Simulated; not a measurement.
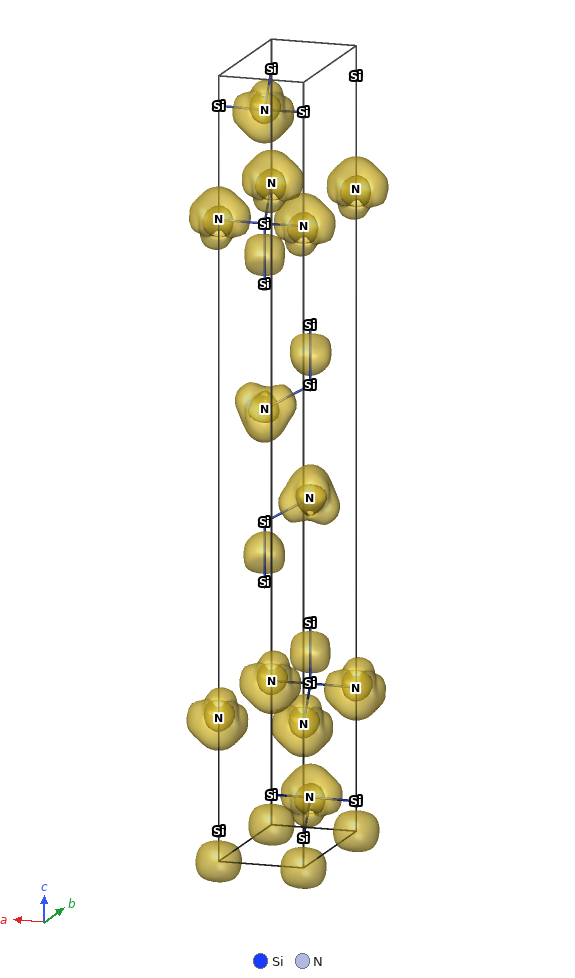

Figure 1: Si₅N₃. Isosurface of the electron localisation function at 0.75 (yellow), seen at an oblique angle. Core shells and regions of very low density are left out. Sticks mark near contacts.

Space group P-3m1; a generated structure, not necessarily the stable one; not relaxed (largest force 0.4 eV/Å); computed pressure about −3 GPa in this cell.

Method: DFT r2SCAN, scalar-relativistic, plane waves, PAW.

The calculation's input:

```
crystal:
  lattice:
    - [2.8809012408, 0.0, 0.0]
    - [-1.4404506204, 2.4949336603, 0.0]
    - [0.0, 0.0, 31.4922295211]
  atoms:
    - { symbol: Si, position: [0.6666666667, 0.3333333333, 0.4192494926] }
    - { symbol: Si, position: [0.3333333333, 0.6666666667, 0.2009651705] }
    - { symbol: Si, position: [0.3333333333, 0.6666666667, 0.2783884657] }
    - { symbol: Si, position: [0.6666666667, 0.3333333333, 0.3428128537] }
    - { symbol: Si, position: [0.0, 0.0, 0.0381360629] }
    - { symbol: Si, position: [0.0, 0.0, 0.9618639371] }
    - { symbol: Si, position: [0.3333333333, 0.6666666667, 0.5807505074] }
    - { symbol: Si, position: [0.6666666667, 0.3333333333, 0.7990348295] }
    - { symbol: Si, position: [0.6666666667, 0.3333333333, 0.7216115343] }
    - { symbol: Si, position: [0.3333333333, 0.6666666667, 0.6571871463] }
    - { symbol: "N", position: [0.3333333333, 0.6666666667, 0.4371704246] }
    - { symbol: "N", position: [0.0, 0.0, 0.1828642149] }
    - { symbol: "N", position: [0.3333333333, 0.6666666667, 0.056121439] }
    - { symbol: "N", position: [0.6666666667, 0.3333333333, 0.943878561] }
    - { symbol: "N", position: [0.6666666667, 0.3333333333, 0.5628295754] }
    - { symbol: "N", position: [0.0, 0.0, 0.8171357851] }
basis:
  ecutwfc: 500
kpoints:
  mp_grid: { grid: [12, 12, 1] }
  band_path:
    path:
      - [[0.0, 0.0, 0.0], [0.5, 0.0, 0.0], [0.33333333, 0.33333333, 0.0], [0.0, 0.0, 0.0], [0.0, 0.0, 0.5], [0.5, 0.0, 0.5], [0.33333333, 0.33333333, 0.5], [0.0, 0.0, 0.5]]
      - [[0.5, 0.0, 0.5], [0.5, 0.0, 0.0]]
      - [[0.33333333, 0.33333333, 0.5], [0.33333333, 0.33333333, 0.0]]
    npoints: 10
hamiltonian:
  xc: r2scan
scf:
  occupations: { method: gaussian, width: 0.1 }
  n_extra_bands: 40
output:
  forces: true
  stress: true
  eigenvalues: true
  populations: true
  dos: { projected: true, de: 0.02, nscf_kmesh: { grid: [15, 15, 2] } }
  bader: false
  write_density: true
  write_potential: true
  elf: true
  volumetric_format: npy
```

Command:

```sh
dft run input.yaml --threads 1 --pin off --max-ram 2560MiB --backend cpu --events-out ev --progress --plain --runs-dir out
```

Below, planes, directions and counts refer to the conventional cell (a = 2.88 Å, b = 2.88 Å, c = 31.49 Å, α = 90.00°, β = 90.00°, γ = 120.00°).

**Identify the bonds, lone pairs and shells in this picture.**

At this value the surface marks out five regions between bonded Si–Si atoms and six regions on N in which the atom's valence shell and bonds are merged, counted in one cell of 16 atoms. Regions shared between cells count once.

Values along some short contacts:
Si–N (1.76 Å): the ELF peaks at about 0.90 between the atoms. Si–Si (2.40 Å): the ELF peaks at about 1 between the atoms.

Time and hardware: the r2SCAN single point behind this (16 atoms in its input) took 4.2 min (wall time) on one thread of Intel Xeon Platinum 8259CL (Skylake/Cascade Lake), with a peak memory of 1.6 GiB. The host was shared, and the program was a development build.
